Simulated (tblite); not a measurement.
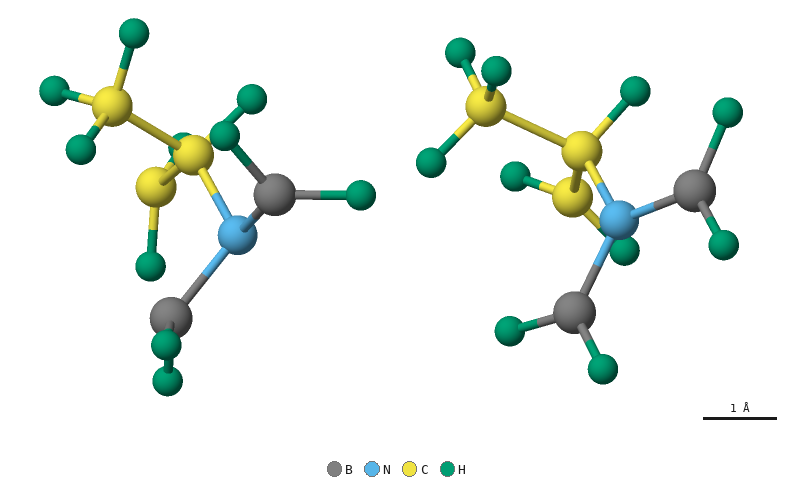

Two geometries of C3H10B2N (multiplicity 2), drawn at one scale. One is the start of a relaxation, the other its converged end. A ball-and-stick model, seen from a free direction.

The calculation used GFN2-xTB geometry optimisation, gas phase (tblite). 

**Which one is relaxed?**

The right one is the relaxed one. The atom that moves furthest after the best rigid fit is an H atom (1.67 Å). By element the largest moves are H 1.67 Å, N 0.48 Å, C 0.36 Å, B 0.34 Å. Among the contacts that change: B–N 1.539 → 1.409 Å, B–N 1.490 → 1.415 Å, C–N 1.431 → 1.474 Å, C–C 1.494 → 1.534 Å. Among the angles between lasting bonds that change: B–N–B 108.7° → 123.1°, B–N–C 106.2° → 119.3°, H–B–H 114.7° → 121.1°. Groups turn about C–C by about 45°. Over 158 geometry steps the energy falls by 2.391 eV.

Time and hardware: the GFN2-xTB geometry optimisation behind this (16 atoms in its input) took 0.62 s of wall time on one thread of Arm Neoverse V2, with a peak memory of 0.18 GiB. The host was shared, so the time is rough.
